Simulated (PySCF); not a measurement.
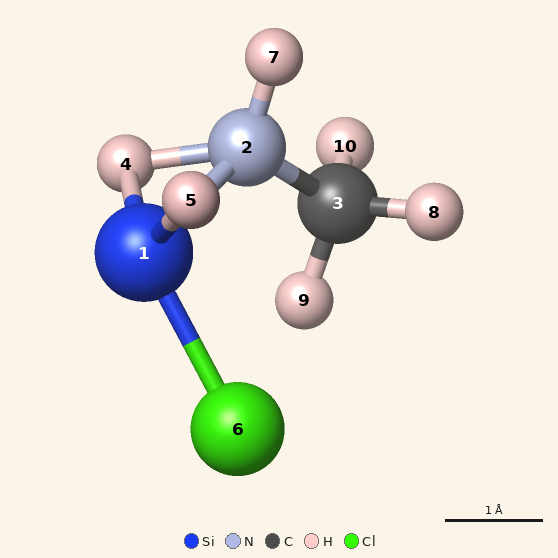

(Drawn from a calculation with PySCF.)

Atoms carry their numbers in the input. Geometry: start.

How are the neighbours of atom 3 arranged?

Answer. C3 has 4 neighbours (N2 at 1.45, H8 at 1.09, H9 at 1.09, H10 at 1.09 Å); the arrangement is tetrahedral.

Which bond is the longest?

Answer. Si1–Cl6, 2.062 Å.

What is the dihedral angle Cl6–Si1–N2–C3?

Answer. 16° in size, that is syn (eclipsed).

Time and hardware: the PBE0-D4/def2-SVP run behind this (10 atoms in its input) took 3.1 min on 4 threads of Intel Xeon at 2.5 GHz. The host was shared with other jobs.
